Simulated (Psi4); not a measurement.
**C2H5NS (SMILES [H]/N=C(/C)S): CAM-B3LYP/cc-pVDZ**

Aim: the energy change on altering one bond length of C2H5NS at CAM-B3LYP/cc-pVDZ, from 2 runs. 

The results are computed with Psi4 1.11.

1 further run of the same task is left out (set aside as unsound or not needed).

## (1) The molecule

C2H5NS has 9 atoms, charge 0, and is taken as a singlet. As SMILES, `[H]/N=C(/C)S`. The shape is that of a PBE0-D4/def2-TZVP optimisation. This is one conformer, not always the lowest.

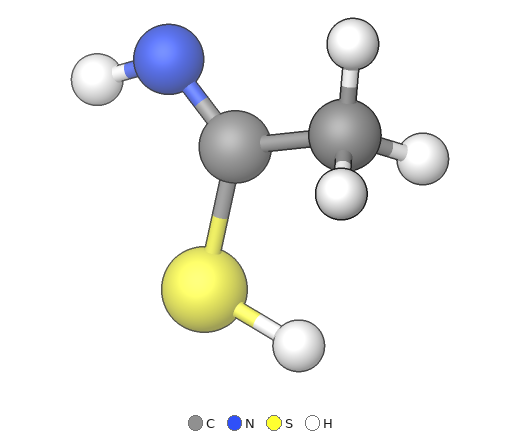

Viewed from a chosen angle; carbon grey, nitrogen blue, sulfur yellow, hydrogen white.

## (2) Energy and gradient at CAM-B3LYP/cc-pVDZ

Contents of input.inp:

```
memory 1600 mb

molecule {
  C      0.539700     0.823300    -0.338400
  C     -0.043800    -0.522700    -0.054500
  N      0.371500    -1.552400    -0.654500
  S     -1.341500    -0.591100     1.162800
  H      0.969200     1.255300     0.568800
  H     -0.231300     1.507700    -0.700900
  H      1.316700     0.718700    -1.094000
  H     -0.111800    -2.401800    -0.366400
  H     -1.380200     0.716700     1.459800
  symmetry c1
  no_reorient
  no_com
}

set basis cc-pVDZ
set puream true
set e_convergence 1e-09
set d_convergence 1e-08
set scf_type pk
set dft_radial_points 99
set dft_spherical_points 590

e_tot, wfn = gradient('cam-b3lyp', return_wfn=True)
```

Command:

```console
$ psi4 -n 1 input.inp input.out
```

input.out:

```text
[...]
  Running in c1 symmetry.
[...]
  Nuclear repulsion =  154.765682074114466
[...]
  Multiplicity = 1
[...]
  Nalpha       = 20
  Nbeta        = 20
[...]
    Number of basis functions: 85
[...]
   @RKS iter   1:  -531.84166816131199   -2.27701e-01   8.25432e-03 DIIS/ADIIS
[...]
   @RKS iter  12:  -532.09110326878329   -6.13909e-12   4.88182e-09 DIIS
[...]
    Orbital Energies [Eh]
    ---------------------
    Doubly Occupied:
       1A    -88.962116     2A    -14.387216     3A    -10.339734
       4A    -10.270247     5A     -8.027021     6A     -5.992152
       7A     -5.988028     8A     -5.982105     9A     -1.003868
      10A     -0.853833    11A     -0.805957    12A     -0.629659
      13A     -0.559339    14A     -0.509824    15A     -0.509719
      16A     -0.473341    17A     -0.409654    18A     -0.401188
      19A     -0.328589    20A     -0.310323
[...]
  @RKS Final Energy:  -532.09110326878329
   => Energetics <=
    Nuclear Repulsion Energy =            154.7656820741144656
    One-Electron Energy =               -1036.9966418507601702
    Two-Electron Energy =                 383.9249461972258359
    DFT Exchange-Correlation Energy =     -33.7850896893633745
    Empirical Dispersion Energy =           0.0000000000000000
    VV10 Nonlocal Energy =                  0.0000000000000000
    Total Energy =                       -532.0911032687832858
[...]
 Multipole Moments:
 ------------------------------------------------------------------------------------
     Multipole            Electronic (a.u.)      Nuclear  (a.u.)        Total (a.u.)
 ------------------------------------------------------------------------------------
 L = 1.  Multiply by 2.5417464519 to convert [e a0] to [Debye]
 Dipole X            :         28.7524289          -28.9609977           -0.2085689
 Dipole Y            :         32.2615261          -31.6041577            0.6573684
 Dipole Z            :        -21.4658572           21.7945894            0.3287321
 Magnitude           :                                                    0.7640020
[...]
  -Total Gradient:
     Atom            X                  Y                   Z
    ------   -----------------  -----------------  -----------------
       1        0.000001197163     0.000245794293     0.000095223986
       2       -0.001705277528     0.001122198134     0.001821768960
       3       -0.006288548477    -0.001207916641     0.005721671758
       4        0.006341410171     0.005736931282    -0.004858049621
       5       -0.002240300630    -0.002205884814    -0.004351720040
       6        0.003639661482    -0.003429276169     0.001865849642
       7       -0.003808121943     0.000790934395     0.003761843578
       8        0.003542385811     0.004430530867    -0.002472749593
       9        0.000519364823    -0.005484302902    -0.001585724340
[...]
```

Wall time 29 s (1 thread of AMD EPYC 9R45 (Zen 5), shared host); peak memory 1.1 GiB.

## (3) The distorted shape: the energy at CAM-B3LYP/cc-pVDZ

Contents of c2h5ns.xyz:

```xyz
9
C2H5NS
C      1.188554     0.857500    -0.947054
C      0.605054    -0.488500    -0.663154
N      1.020354    -1.518200    -1.263154
S     -1.341500    -0.591100     1.162800
H      1.618054     1.289500    -0.039854
H      0.417554     1.541900    -1.309554
H      1.965554     0.752900    -1.702654
H      0.537054    -2.367600    -0.975054
H     -1.380200     0.716700     1.459800
```

Contents of calc.py:

```python
import psi4

psi4.set_memory('1600 MB')
psi4.set_num_threads(1)
psi4.set_output_file('c2h5ns.out', False)

with open('c2h5ns.xyz') as f:
    atoms = ''.join(f.readlines()[2:])
geom = psi4.geometry('0 1\n' + atoms + 'symmetry c1')

psi4.set_options({
    'basis': 'cc-pVDZ',
    'puream': True,
    'e_convergence': 1e-09,
    'd_convergence': 1e-08,
    'scf_type': 'pk',
    'dft_radial_points': 99,
    'dft_spherical_points': 590,
})

energy_value, wavefunction = psi4.energy('cam-b3lyp', return_wfn=True)
psi4.oeprop(wavefunction, 'QUADRUPOLE', 'DIPOLE', 'LOWDIN_CHARGES', title='CAM-B3LYP')
print('E =', round(energy_value, 9))
for k, v in sorted(psi4.core.scalar_variables().items()):
    print(f'{k:45s} {v:18.10f}')
```

Command:

```console
$ python calc.py
```

c2h5ns.out:

```text
[...]
  Running in c1 symmetry.
[...]
  Nuclear repulsion =  132.842180094251120
[...]
  Multiplicity = 1
[...]
  Nalpha       = 20
  Nbeta        = 20
[...]
    Number of basis functions: 85
[...]
   @RKS iter   1:  -531.81535837350646   -7.58137e-01   7.36991e-03 DIIS/ADIIS
[...]
   @RKS iter  12:  -532.01119797724584   -2.27374e-11   9.46579e-09 DIIS
[...]
    Orbital Energies [Eh]
    ---------------------
    Doubly Occupied:
       1A    -88.933965     2A    -14.443390     3A    -10.388721
       4A    -10.298258     5A     -7.992128     6A     -5.957131
       7A     -5.955145     8A     -5.946835     9A     -1.027444
      10A     -0.847987    11A     -0.754742    12A     -0.659342
      13A     -0.552366    14A     -0.523499    15A     -0.505995
      16A     -0.455655    17A     -0.419110    18A     -0.411524
      19A     -0.300906    20A     -0.284606
[...]
  @RKS Final Energy:  -532.01119797724584
   => Energetics <=
    Nuclear Repulsion Energy =            132.8421800942511197
    One-Electron Energy =                -993.2527634822010896
    Two-Electron Energy =                 362.0409889926277742
    DFT Exchange-Correlation Energy =     -33.6416035819237038
    Empirical Dispersion Energy =           0.0000000000000000
    VV10 Nonlocal Energy =                  0.0000000000000000
    Total Energy =                       -532.0111979772458426
[...]
 Multipole Moments:
 ------------------------------------------------------------------------------------
     Multipole            Electronic (a.u.)      Nuclear  (a.u.)        Total (a.u.)
 ------------------------------------------------------------------------------------
 L = 1.  Multiply by 2.5417464519 to convert [e a0] to [Debye]
 Dipole X            :         -2.4692302            3.1668709            0.6976407
 Dipole Y            :         -3.3724919            3.9227720            0.5502800
 Dipole Z            :          1.6681365           -2.2204014           -0.5522649
 Magnitude           :                                                    1.0461870
 L = 2.  Multiply by 1.3450342976 to convert [e a0^2] to [Debye ang]
 Quadrupole XX       :       -224.6535565          198.8001891          -25.8533675
 Quadrupole XY       :        -28.1580547           28.7887271            0.6306725
[...]
```

The script printed:

```text
E = -532.011197977
CURRENT ENERGY                                   -532.0111979772
CURRENT REFERENCE ENERGY                         -532.0111979772
DD SOLVATION ENERGY                                 0.0000000000
DFT FUNCTIONAL TOTAL ENERGY                      -532.0111979772
DFT TOTAL ENERGY                                 -532.0111979772
DFT VV10 ENERGY                                     0.0000000000
DFT XC ENERGY                                     -33.6416035819
GRID ELECTRONS ALPHA                               19.9999996087
GRID ELECTRONS BETA                                19.9999996087
GRID ELECTRONS TOTAL                               39.9999992174
NUCLEAR REPULSION ENERGY                          132.8421800943
ONE-ELECTRON ENERGY                              -993.2527634822
PCM POLARIZATION ENERGY                             0.0000000000
PE ENERGY                                           0.0000000000
SCF ITERATION ENERGY                             -532.0111979772
SCF ITERATIONS                                     12.0000000000
SCF TOTAL ENERGY                                 -532.0111979772
TWO-ELECTRON ENERGY                               362.0409889926
XC GRID RADIAL POINTS                              99.0000000000
XC GRID SPHERICAL POINTS                          590.0000000000
XC GRID TOTAL POINTS                           495310.0000000000
```

Wall time 17 s (1 thread of AMD EPYC 9R45 (Zen 5), shared host); peak memory 1 GiB.

## (4) Results

Level: CAM-B3LYP/cc-pVDZ.

| quantity | value |
| --- | --- |
| first shape: total energy | -532.09110 Eh |
| first shape: dipole moment | 1.94 D |
| first shape: HOMO energy | -8.44 eV |
| first shape: LUMO energy | 1.53 eV |
| first shape: HOMO–LUMO gap | 9.97 eV |
| first shape: largest force on an atom | 0.506 eV/Å |
| distorted shape: total energy | -532.01120 Eh |
| distorted shape: dipole moment | 2.66 D |
| distorted shape: HOMO energy | -7.74 eV |
| distorted shape: LUMO energy | -1.70 eV |
| distorted shape: HOMO–LUMO gap | 6.05 eV |
| energy change with the C2–S4 bond stretched from 1.781 to 2.671 Å | 2.174 eV |

In words: With the C2–S4 bond stretched from 1.781 to 2.671 Å the energy rises by 2.17 eV (50 kcal/mol). The first shape isn't relaxed at this level, so the change isn't measured from a minimum. The largest force (first shape) is 0.51 eV/Å: the shape isn't a stationary point for this species at this level.
